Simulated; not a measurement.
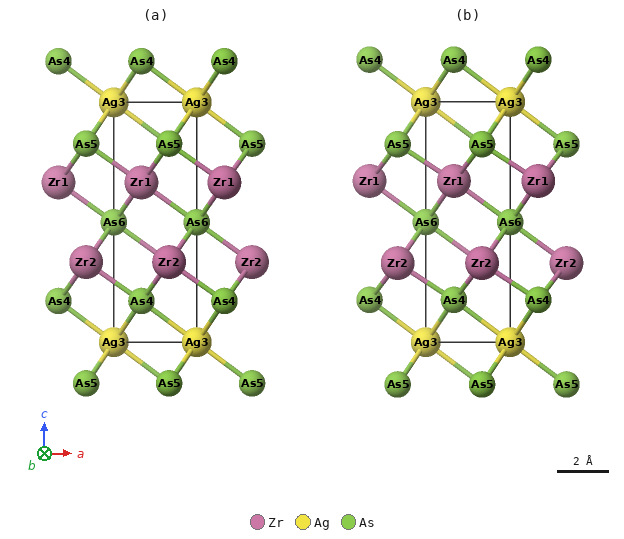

The structure of a crystal of Zr2AgAs3 (built on the K2NaCl3-164 type type) before (left) and after (right) a relaxation, at one scale.

A ball-and-stick model of the cell of the calculation, seen along the b axis.

Level of theory: DFT, r2SCAN+rVV10, plane waves, PAW.

Input file:
```yaml
crystal:
  lattice:
    - [3.826251012, 0.0, 0.0]
    - [-1.913125506, 3.3136305776, 0.0]
    - [0.0, 0.0, 9.5783180803]
  atoms:
    - { symbol: Zr, position: [0.3333333333, 0.6666666667, 0.6660322787] }
    - { symbol: Zr, position: [0.6666666667, 0.3333333333, 0.3339677213] }
    - { symbol: Ag, position: [0.0, 0.0, 0.0] }
    - { symbol: As, position: [0.3333333333, 0.6666666667, 0.1717683984] }
    - { symbol: As, position: [0.6666666667, 0.3333333333, 0.8282316016] }
    - { symbol: As, position: [0.0, 0.0, 0.5] }
kpoints:
  mp_grid: { grid: [12, 12, 4] }
hamiltonian:
  xc: r2scan
  dispersion: rvv10
scf:
  occupations: { method: fermi_dirac, width: 0.03 }
relax:
  f_tol: 0.01
  cell: {}
  max_steps: 120
```

Launched with:
```bash
dft run input.yaml --threads 2 --pin off --max-ram 29491MiB --backend cpu --events-out ev --progress --plain --runs-dir out
```

**What changed between the two?**

Over 4 accepted moves (5 points after the start) the energy falls by 13.8 meV per atom. The largest force component goes from 0.5 to 0.0026 eV/Å. The pressure goes from 3.08 to 0.01 GPa. The SCF was repeated once at an unchanged geometry on a basis and grid sized afresh for the cell, which shifted the energy by 0.3 meV per atom at most. The largest moves relative to the cell, 0.046 Å, are those of Zr1 and Zr2. Zr2 goes along −c. By element the largest moves are Zr 0.046 Å, As 0.041 Å. Ag stays in place. Cell: a = b 3.826 → 3.893 Å (+1.7 %), c 9.578 → 9.597 Å (+0.2 %). Volume +3.7 %. Near-neighbour distances that change, for instance: Zr1–As6 2.722 → 2.782 Å, Ag3–As4 2.754 → 2.812 Å, Zr1–As5 2.701 → 2.685 Å. Bond angles that change, for instance: Zr1–As5–Zr1 90.2° → 92.9°, As5–Zr1–As5 90.2° → 92.9°, As5–Zr1–As6 179.4° → 177.1°. The space group stays P-3m1 (No. 164). Cost: 2.1 min on 2 threads of AMD EPYC 7R13 Processor (Zen 3), on a shared host, peak memory 1.2 GiB.
